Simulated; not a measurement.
# 1T-NiSe2 bilayer (AA) in a perpendicular field

What dipole does a perpendicular field induce in the 1T-NiSe2 bilayer (AA)? A positive field points along +c.

Main program and level: unnamed code; plane-wave DFT, r2SCAN-D4, built-in PAW, in the first sound run; inputs show where later runs differ.

**1. The structure**

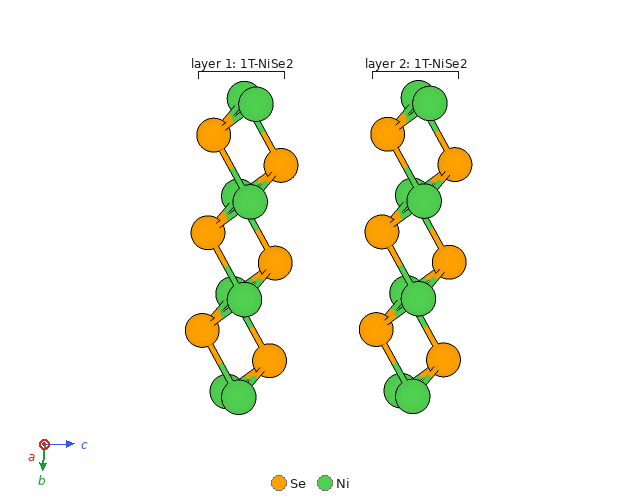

The cell as given, from the side, with the c axis across the page (selenium orange, nickel green). 1×3×1 cells are drawn. Some periodic images of atoms are drawn too.

The cell holds 6 atoms: 4 Se and 2 Ni. Cell: a = 3.550 Å, b = 3.550 Å, c = 46.183 Å, α = 90.0°, β = 90.0°, γ = 120.0°. Regions: layer 1: 1T-NiSe2, 3 atoms (2 Se and 1 Ni); layer 2: 1T-NiSe2, 3 atoms (2 Se and 1 Ni). Vacuum lies along c.

**2. Relaxing the slab**

The starting cell is a guess, so the in-plane lattice and the atoms are relaxed first, with the slab cut off from its images along the normal.

File input.yaml:

```yaml
crystal:
  lattice:
    - [3.55, 0.0, 0.0]
    - [-1.775, 3.0743901834, 0.0]
    - [0.0, 0.0, 46.1829680623]
  atoms:
    - { symbol: Se, position: [0.6666666667, 0.3333333333, 0.4179029805] }
    - { symbol: Ni, position: [0.0, 0.0, 0.442170412] }
    - { symbol: Se, position: [0.3333333333, 0.6666666667, 0.4664378435] }
    - { symbol: Se, position: [0.6666666667, 0.3333333333, 0.5335621565] }
    - { symbol: Ni, position: [0.0, 0.0, 0.557829588] }
    - { symbol: Se, position: [0.3333333333, 0.6666666667, 0.5820970195] }
  periodic: [true, true, false]
kpoints:
  mp_grid: { grid: [12, 12, 1] }
hamiltonian:
  xc: r2scan
  dispersion: d4
scf:
  occupations: { method: fermi_dirac, width: 0.05 }
  convergence: { dr2_threshold: 1.0e-09 }
relax:
  f_tol: 0.004
  max_steps: 90
  cell: {}
output:
  write_potential: true
  write_density: true
  volumetric_format: npy
```

On the command line:

```
> dft run input.yaml --threads 4 --pin off --max-ram 12288MiB --backend cpu --events-out ev --progress --plain --runs-dir out
```

Numbers of over 12 decimals in the logs are rounded to 6 here.

Output:

```text
Warning: relax.cell: scf.convergence.dr2_threshold = 1e-9 eV is looser than the 1.94073785043e-10 eV advised for a relaxation that steers and ends on the stress (1e-10 eV for each atom of the cell: 6, times the square of relax.cell.stress_2d_tol = 0.05 N/m over 17.6 Å (the atoms' height at the walk's start and 5 Å past either face), 2.844e-2 GPa, over a crystal's default 0.05). What an SCF threshold leaves in a stress goes as its square root, and in the free energy as the threshold itself, and one threshold admits the most on a small cell: [figures from the program's tests cut] Set scf.convergence.dr2_threshold to 1.94073785043e-10 eV or tighter. [rest of the remark cut]
Engine: dft, aarch64-unknown-linux-gnu
Pseudopotentials: kind: paw
Pseudopotential: Se, paw, valence charge 16, recommended cutoff 500 eV (meta_gga), Se.paw
Pseudopotential: Ni, paw, valence charge 18, recommended cutoff 500 eV (meta_gga), Ni.paw
Functional definition: r2SCAN
  parameter k0 = 0.174
  parameter k1 = 0.065
  parameter a1 = 4.9479
  exchange = r2scan_x(k0 = k0, k1 = k1, a1 = a1)
  correlation = r2scan_c
Crystal: 6 atoms, lattice volume = 504.045 Å³
Basis set: ecut = 500 eV, 12913 PW (Γ), exchange–correlation on 108×108×1440 points (64 copies of the dense FFT grid, shifted against one another)
Bands: 60, of which v1, the nominal top of the filled ones, is band 50 counted from 1 (49 counted from 0)
Symmetry: 12 space group operations
Space group: P-3m1 (ITA 164), of the structure as read, at distance tolerance 8.0e-5 Å
k-points: 19 of 144
Non-local potential: Se, projectors of the file, l = 0: 2, l = 1: 2, l = 2: 3, l = 3: 1
Non-local potential: Ni, projectors of the file, l = 0: 3, l = 1: 2, l = 2: 3, l = 3: 1
PAW form: soft (Blöchl's): semilocal exchange-correlation on the pseudo side does not see the compensation charge
PAW frozen core: Se, regenerated for the run's functional (the file was generated under x = pbe(κ = 0.804, μ = 0.219515), c = pbe(β = 0.066725))
PAW frozen core: Ni, regenerated for the run's functional (the file was generated under x = pbe(κ = 0.804, μ = 0.219515), c = pbe(β = 0.066725))
PAW one-centre angular grid: Se, 590 points (default); XC on 160 Gauss nodes
PAW one-centre angular grid: Ni, 590 points (default); XC on 160 Gauss nodes
Initial density: superposition of atomic densities (neutral atoms: chi_scale 0, normalization atom), corrected by the library's trained network
Initial wavefunctions: pseudopotential atomic-orbital guess
Functional: x = r2scan, c = r2scan; τ floored in thin density (d = 2e-4 eV/Å³)
SCF iter   1: F=—  HF=-33605.122697 eV  |F-HF|=—  |Δ(HF+E_count)|=         —  Δρ=2.14e-3  dr2=1.94e-2  dr2_τ=8.84e-2  ethr=1.77e-3  ⟨swp⟩=14.5  Hψ=6341  notcnv=0  defer=20
preconditioner: auto → LDOS  [metal: Δε(μ)=0.077 eV  Ē_g=9.746 eV  σ=0.050 eV  W_gap=0.36  n_scr=60 (ndim 8)  ℏωp=11.0 eV  f_vac=0.761  D(μ)=1.94/eV (n_scr^D=12)  β→1.0]
SCF iter   2: F=—  HF=-33605.306044 eV  |F-HF|=—  |Δ(HF+E_count)|=   1.83e-1  Δρ=4.30e-3  dr2=7.71e-2  dr2_τ=4.66e-4  ethr=1.94e-5  ⟨swp⟩=4.5  Hψ=3564  notcnv=0  defer=34
SCF iter   3: F=—  HF=-33605.297701 eV  |F-HF|=—  |Δ(HF+E_count)|=   8.34e-3  Δρ=1.25e-3  dr2=6.17e-3  dr2_τ=1.36e-4  ethr=1.94e-5  ⟨swp⟩=3.3  Hψ=2519  notcnv=0  defer=34
SCF iter   4: F=—  HF=-33605.298351 eV  |F-HF|=—  |Δ(HF+E_count)|=   6.50e-4  Δρ=7.27e-4  dr2=1.83e-3  dr2_τ=1.03e-5  ethr=6.17e-6  ⟨swp⟩=3.0  Hψ=1825  notcnv=0  defer=34
SCF iter   5: F=—  HF=-33605.298102 eV  |F-HF|=—  |Δ(HF+E_count)|=   2.50e-4  Δρ=2.08e-4  dr2=2.32e-4  dr2_τ=4.29e-6  ethr=1.83e-6  ⟨swp⟩=2.9  Hψ=1893  notcnv=0  defer=34
SCF iter   6: F=—  HF=-33605.298097 eV  |F-HF|=—  |Δ(HF+E_count)|=   4.65e-6  Δρ=1.19e-4  dr2=6.61e-5  dr2_τ=2.59e-7  ethr=2.32e-7  ⟨swp⟩=2.4  Hψ=1705  notcnv=0  defer=34
SCF iter   7: F=—  HF=-33605.298086 eV  |F-HF|=—  |Δ(HF+E_count)|=   1.12e-5  Δρ=2.17e-5  dr2=3.20e-6  dr2_τ=1.49e-8  ethr=6.61e-8  ⟨swp⟩=1.8  Hψ=1415  notcnv=0  defer=34
SCF iter   8: F=—  HF=-33605.298123 eV  |F-HF|=—  |Δ(HF+E_count)|=   3.67e-5  Δρ=7.59e-6  dr2=2.49e-7  dr2_τ=2.24e-9  ethr=3.20e-9  ⟨swp⟩=3.0  Hψ=1806  notcnv=0  defer=34
SCF iter   9: F=—  HF=-33605.298123 eV  |F-HF|=—  |Δ(HF+E_count)|=   1.46e-7  Δρ=2.78e-6  dr2=2.62e-8  dr2_τ=2.18e-10  ethr=2.49e-10  ⟨swp⟩=3.0  Hψ=1886  notcnv=0  defer=34
SCF iter  10: F=—  HF=-33605.298123 eV  |F-HF|=—  |Δ(HF+E_count)|=   4.74e-9  Δρ=4.63e-7  dr2=1.09e-9  dr2_τ=2.24e-11  ethr=2.62e-11  ⟨swp⟩=3.2  Hψ=2015  notcnv=0  defer=34
SCF iter  11: F=-33605.298123 eV  HF=-33605.298123 eV  |F-HF|=2.14e-9  |Δ(HF+E_count)|=  6.77e-10  Δρ=1.21e-7  dr2=1.10e-10  dr2_τ=2.97e-12  ethr=1.00e-12  ⟨swp⟩=11.3  Hψ=8013  notcnv=0
SCF 1 converged in 11 iterations: F = -33605.298123 eV  dr2 = 1.10e-10
  greatest PAW one-centre occupation: 1.001 electrons in one spin orbital (limit 2), on the Ni atom at site 4 (counted from 0), in its partial waves of l = 1
relax step   1: F+E_penalty+E_count = -33605.29812275 eV  Δ(F+E_penalty+E_count) = +0.000e0 eV  max|allowed force component| = 1.313e0 eV/Å  Δτ_max = 0.0000 Å  P = +2.906 N/m  Ω = 504.045 Å³  fix = [c, alpha, beta]  reactions: c +0.000 N/m  (11 SCF iters, accepted)
Crystal: 6 atoms, lattice volume = 486.969 Å³
Basis set: ecut = 500 eV, 12337 PW (Γ), exchange–correlation on 108×108×1440 points (64 copies of the dense FFT grid, shifted against one another)
Initial density: handed on by an earlier stage of this run
Initial wavefunctions: those handed on with the density
iter 1 solved again at ethr=9.36e-5 eV; its pass at ethr=3.10e-3 eV (dr2=9.36e-2 eV) is discarded
SCF iter   1: F=—  HF=-33605.281621 eV  |F-HF|=—  |Δ(HF+E_count)|=         —  Δρ=8.46e-3  dr2=9.29e-2  dr2_τ=5.22e-1  ethr=9.36e-5  ⟨swp⟩=4.0  Hψ=7479  notcnv=0
preconditioner: auto → LDOS  [metal: Δε(μ)=0.047 eV  Ē_g=9.571 eV  σ=0.050 eV  W_gap=0.23  n_scr=48 (ndim 8)  ℏωp=11.2 eV  f_vac=0.756  D(μ)=2.41/eV (n_scr^D=12)  β→1.0]
SCF iter   2: F=—  HF=-33605.615009 eV  |F-HF|=—  |Δ(HF+E_count)|=   3.33e-1  Δρ=3.37e-3  dr2=7.12e-2  dr2_τ=1.48e-3  ethr=9.29e-5  ⟨swp⟩=4.7  Hψ=2787  notcnv=0
SCF iter   3: F=—  HF=-33605.605039 eV  |F-HF|=—  |Δ(HF+E_count)|=   9.97e-3  Δρ=7.79e-4  dr2=1.44e-3  dr2_τ=1.06e-4  ethr=7.12e-5  ⟨swp⟩=3.7  Hψ=1918  notcnv=0  defer=1
SCF iter   4: F=—  HF=-33605.606151 eV  |F-HF|=—  |Δ(HF+E_count)|=   1.11e-3  Δρ=5.69e-4  dr2=2.31e-3  dr2_τ=1.71e-5  ethr=1.44e-6  ⟨swp⟩=3.5  Hψ=2897  notcnv=0  defer=1
SCF iter   5: F=—  HF=-33605.605900 eV  |F-HF|=—  |Δ(HF+E_count)|=   2.51e-4  Δρ=1.58e-4  dr2=1.61e-4  dr2_τ=1.34e-6  ethr=1.44e-6  ⟨swp⟩=3.5  Hψ=2131  notcnv=0  defer=5
[...]
relax step   6: F+E_penalty+E_count = -33605.62553791 eV  Δ(F+E_penalty+E_count) = -6.925e-5 eV  max|allowed force component| = 8.125e-3 eV/Å  Δτ_max = 0.0030 Å  P = -0.005 N/m  Ω = 494.138 Å³  energy of the carried Pulay correction = +7.232e-4 eV  fix = [c, alpha, beta]  reactions: c -0.000 N/m  (7 SCF iters, accepted)
[...]
relax step   7: F+E_penalty+E_count = -33605.62554504 eV  Δ(F+E_penalty+E_count) = -7.135e-6 eV  max|allowed force component| = 1.283e-4 eV/Å  Δτ_max = 0.0004 Å  P = -0.000 N/m  Ω = 494.109 Å³  energy of the carried Pulay correction = +7.254e-4 eV  fix = [c, alpha, beta]  reactions: c -0.000 N/m  (6 SCF iters, accepted)
Initial wavefunctions: pseudopotential atomic-orbital guess (no wavefunctions were taken with the density)
iter 1 solved again at ethr=1.28e-6 eV; its pass at ethr=3.10e-3 eV (dr2=1.28e-3 eV) is discarded
SCF iter   1: F=—  HF=-33605.624823 eV  |F-HF|=—  |Δ(HF+E_count)|=         —  Δρ=1.65e-5  dr2=2.81e-7  dr2_τ=5.58e-7  ethr=1.28e-6  ⟨swp⟩=5.5  Hψ=10180  notcnv=0
eigensolver tolerance schedule: the retry pair's looser diagonalisation over-reported the residual by 4552.19 of it (diagonalisation noise at an unbounded share of the residual, at the tolerance the schedule requests for it); recorded, not acted on — ethr = c·dr2/N_el stays at c = 1.0e-1
SCF iter   2: F=—  HF=-33605.624856 eV  |F-HF|=—  |Δ(HF+E_count)|=   3.23e-5  Δρ=1.19e-4  dr2=5.15e-5  dr2_τ=2.10e-7  ethr=2.81e-10  ⟨swp⟩=5.1  Hψ=3822  notcnv=0
SCF iter   3: F=—  HF=-33605.624848 eV  |F-HF|=—  |Δ(HF+E_count)|=   7.21e-6  Δρ=2.25e-5  dr2=2.70e-6  dr2_τ=1.99e-8  ethr=2.81e-10  ⟨swp⟩=3.5  Hψ=2536  notcnv=0
SCF iter   4: F=—  HF=-33605.624851 eV  |F-HF|=—  |Δ(HF+E_count)|=   2.31e-6  Δρ=1.59e-5  dr2=1.15e-6  dr2_τ=8.75e-9  ethr=2.81e-10  ⟨swp⟩=3.6  Hψ=2506  notcnv=0
SCF iter   5: F=—  HF=-33605.624850 eV  |F-HF|=—  |Δ(HF+E_count)|=   1.89e-7  Δρ=1.25e-6  dr2=1.19e-8  dr2_τ=3.55e-10  ethr=2.81e-10  ⟨swp⟩=2.2  Hψ=2186  notcnv=0
iter 6 met the thresholds in force, and the SCF goes on: an eigenvalue changes by 6.38 meV, over its tolerance of 1.04 meV (output.eigenvalues, Limitations)
SCF iter   6: F=-33605.624851 eV  HF=-33605.624851 eV  |F-HF|=3.56e-9  |Δ(HF+E_count)|=   9.85e-8  Δρ=3.19e-7  dr2=4.43e-10  dr2_τ=8.32e-12  ethr=1.00e-12  ⟨swp⟩=16.3  Hψ=10269  notcnv=0
iter 7 met the thresholds in force, and the SCF goes on: an eigenvalue changes by 6.83 meV, over its tolerance of 1.03 meV (output.eigenvalues, Limitations)
SCF iter   7: F=-33605.624851 eV  HF=-33605.624851 eV  |F-HF|=1.11e-9  |Δ(HF+E_count)|=   2.75e-9  Δρ=8.35e-8  dr2=8.62e-11  dr2_τ=2.52e-12  ethr=1.00e-12  ⟨swp⟩=9.2  Hψ=7764  notcnv=0
Mixer restart at iter 7: flushing history
SCF iter   8: F=-33605.624851 eV  HF=-33605.624851 eV  |F-HF|=2.69e-9  |Δ(HF+E_count)|=   1.48e-9  Δρ=2.65e-7  dr2=3.26e-9  dr2_τ=1.55e-11  ethr=1.00e-12  ⟨swp⟩=2.0  Hψ=1479  notcnv=0  κ⁻¹=1.0e0(r=1)
SCF iter   9: F=-33605.624851 eV  HF=-33605.624851 eV  |F-HF|=1.02e-10  |Δ(HF+E_count)|=  1.24e-10  Δρ=1.15e-7  dr2=4.57e-10  dr2_τ=2.07e-12  ethr=1.00e-12  ⟨swp⟩=9.8  Hψ=7295  notcnv=0
SCF 8 converged in 9 iterations: F = -33605.624851 eV  dr2 = 4.57e-10
relax step   8: F+E_penalty+E_count = -33605.62485057 eV  Δ(F+E_penalty+E_count) = +6.945e-4 eV  max|allowed force component| = 1.385e-4 eV/Å  Δτ_max = 0.0000 Å  P = -0.007 N/m  Ω = 494.109 Å³  fix = [c, alpha, beta]  reactions: c -0.000 N/m  stress off target by 6.63e-3 N/m on what of the cell is left free  SCF on the basis re-selected at this cell (its energy is not comparable with the rows above)  (9 SCF iters)
basis re-selected at this cell: Δ(F+E_penalty+E_count) = +6.945e-4 eV, ΔP = -0.007 N/m vs the last step (what re-selecting the basis moved, of the pressure what is left beyond the Pulay correction that the steps carried, after the strain that the cell walked since its last selection, with what the two solves' SCF thresholds leave and, on support functions, any second-order correction that the steps lacked; it is no m [...]
WARN: The output density's exchange-correlation potential varies sharply where the density is thin. Do not read a vacuum level from v_tot or v_xc, or from such a field of the output density. On a cell that repeats whose density bears no net charge and no dipole along the vacuum's axis use v_es (v_loc + v_h of the components); under efield.dipole_correction with no amplitude use v_es + v_field, which holds any externa [...]
SCF converged after 9 iterations
an eigenvalue changed by more than its tolerance at an iteration that met the thresholds in force, so the SCF went on 2 times, its first undamped step at iteration 7: the last check found none over its tolerance
Free energy (F): -33605.624851 eV
Harris-Foulkes:  -33605.624851 eV  (|F-HF|=1.02e-10)
Internal energy: -33605.606788 eV  (E = F + TS)
E sigma→0 (E₀):  -33605.615819 eV
Entropy (-TS):   -0.018063 eV (-3.010 meV/atom)
Fermi energy:    -5.172864 eV
--- Per-component energies (eV) ---
  E_band       = -3940.612231
  E_kinetic    = 1038.093812
  E_local      = -729007.918531  (includes V_loc(G=0)·N_el)
  E_nonlocal   = -1100.351915
  E_hartree    = 363020.346451
  E_xc         = -550.353037
  E_vxc        = -656.586064  (∫ρ·V_xc dr)
  E_paw        = -10988.148779  (= ΣΔE_a)
  E_vpaw       = -292.721252  (= ΣTr[D̂ρ^β])
  E_aug_tail   = -0.000365  (compensation charges beyond the density's cutoff)
  E_vtau       = 38.188894  (kinetic-family band-sum trace: ∫τ·v_τ [+ j·A + Jᵃ·Aᵃ] dr)
  E_ewald      = 343991.125193
  E_disp       = -0.740398  (pairwise vdW)
  E_core_change = -7.659218  (= ΣΔE_core)
  E_smearing   = -0.018063  (= −TS)
  E_closure    = -0.000000  (closes the sum)
  Σ components = -33605.624851   (vs F -33605.624851, Δ=0.00e0)
--- Forces (eV/Å), atoms counted from 1 ---
  atom   1  Se     0.00000000     0.00000000    -0.00011060
  atom   2  Ni    -0.00000000    -0.00000000     0.00013852
  atom   3  Se    -0.00000000     0.00000000     0.00001231
  atom   4  Se     0.00000000     0.00000000    -0.00001231
  atom   5  Ni     0.00000000     0.00000000    -0.00013852
  atom   6  Se    -0.00000000    -0.00000000     0.00011060
  max |Σ_I F_I| component: 1.73e-18 eV/Å
--- 2D stress c σ (N/m, compression-positive) ---
       -0.006632      -0.000000      -0.000000
       -0.000000      -0.006632      -0.000000
       -0.000000      -0.000000      -0.000000
  P = ½ c Tr σ = -0.0066 N/m
--- Band table (eV; the first three rows and the last of 19) ---
  k-point 0: bands = [... 46 lower, -5.5284, -5.2962, -5.2962, -4.7273, -3.7782, -3.7782, -3.5173, -3.5173, ... 6 higher]
  k-point 1: bands = [... 46 lower, -5.7184, -5.6704, -5.4106, -4.6282, -4.1175, -3.8769, -3.8301, -3.5313, ... 6 higher]
  k-point 2: bands = [... 46 lower, -6.0518, -6.0375, -5.7498, -5.3007, -4.6618, -4.1234, -3.9320, -3.5507, ... 6 higher]
  k-point 18: bands = [... 46 lower, -7.3039, -7.3039, -7.0852, -7.0852, -5.0779, -5.0779, -4.0406, -4.0406, ... 6 higher]
  the weakly bound empty levels are not read free of the cell's end (no_gap_told)
--- Relaxed structure (7 steps of the walk, 7 accepted, 1 SCFs on fresh bases) ---
  F+E_penalty+E_count = -33605.62485057 eV   max|allowed force component| = 1.385e-4 eV/Å   (the final SCF, on the basis selected at the relaxed cell)
  cell:  # Å, volume = 494.1086 Å³
    - [3.514835, 0, 0]
    - [-1.757418, 3.043936, 0]
    - [0, 0, 46.1829680623]
  atoms:
    - { symbol: Se, position: [0.666667, 0.333333, 0.418813] }
    - { symbol: Ni, position: [1.0532255443386502e-18, 2.1064510886773e-18, 0.445960] }
    - { symbol: Se, position: [0.333333, 0.666667, 0.472350] }
    - { symbol: Se, position: [0.666667, 0.333333, 0.527650] }
    - { symbol: Ni, position: [-1.05322554433865e-18, -2.106451088677299e-18, 0.554040] }
    - { symbol: Se, position: [0.333333, 0.666667, 0.581187] }
```

Wall time 3.4 min (4 threads of Arm Neoverse V1, shared host); peak memory 2.3 GiB.

This run has no spin polarisation, although Ni can carry a moment.

Relaxation path:

```
step  energy less that of the first step (eV)  largest force component (eV/Å)  volume (Å³)
   1                                   0.0000                          1.3126       504.04
   2                                  -0.3078                          0.1608       486.97
   3                                  -0.3141                          0.1859       491.07
   4                                  -0.3227                          0.0668       498.61
   5                                  -0.3273                          0.0283       493.80
   6                                  -0.3274                          0.0081       494.14
   7                                  -0.3274                          0.0001       494.11
  8*                                  -0.3267                          0.0001       494.11
```

Relaxation steps marked * repeat the geometry before them on a plane-wave basis chosen anew for their cell, so energy and pressure can jump there.

Forces are held to the 12 operations that the run works with; a distortion that breaks them can't arise in this run.

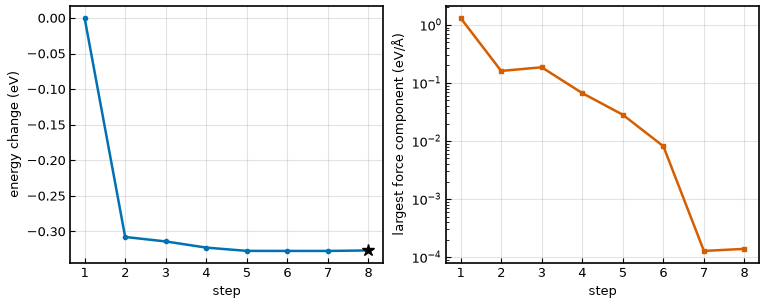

Energy and largest force along the relaxation. Stars mark steps on a basis chosen anew.

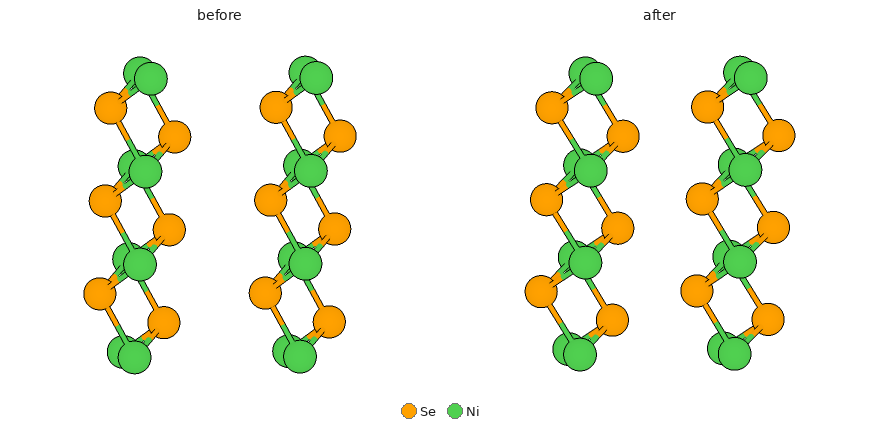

The structure before and after the relaxation, drawn at the same scale.

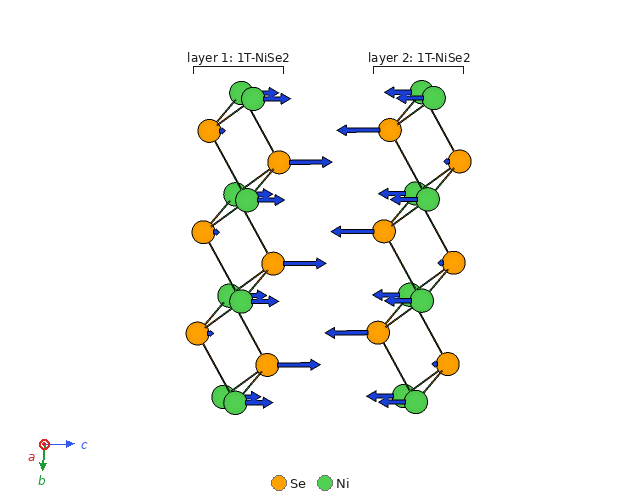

Displacements in the relaxation, exaggerated, measured against the changing cell; the longest in the cell stands for 0.27 Å. 1×3×1 cells are drawn. Some periodic images of atoms are drawn too.

```
cell as run  before  after  change
      a (Å)   3.550  3.515  -1.0 %
      b (Å)   3.550  3.515  -1.0 %
```

The atoms that moved most (Å, along periodic axes as changes of fractional coordinates times the final cell, across vacuum about the mean position):

```
atom     dx     dy      dz  length
 Se3  0.000  0.000   0.273   0.273
 Se4  0.000  0.000  -0.273   0.273
 Ni2  0.000  0.000   0.175   0.175
 Ni5  0.000  0.000  -0.175   0.175
 Se6  0.000  0.000  -0.042   0.042
 Se1  0.000  0.000   0.042   0.042
```

The relaxed structure:

```xyz
6
Lattice="3.5148 0.0000 0.0000 -1.7574 3.0439 0.0000 0.0000 0.0000 46.1830" Properties=species:S:1:pos:R:3
Se    1.7574    1.0146   19.3420
Ni    0.0000    0.0000   20.5957
Se    0.0000    2.0293   21.8145
Se    1.7574    1.0146   24.3684
Ni    0.0000    0.0000   25.5872
Se    0.0000    2.0293   26.8410
```

Numbers from this step:

* energy at zero smearing: -33605.6158 eV

The lattice constant a goes from 3.550 to 3.515 Å.

(Continued in part 2 of 4.)

[Logs are printed without paths, hosts, clocks, repeated set-up lines and the standing remarks that a program may print on its own settings, such as how far it seeks lower states.]

[Hosts, paths, dates, database ids (printed as entryN), source tags and the programs' standing remarks are cut or masked in the printed files.]

[Maps of the electrostatic potential energy from the program leave out the sawtooth potential of an applied field or a dipole correction, so their vacuum need not be flat; planar profiles and work functions include it.]
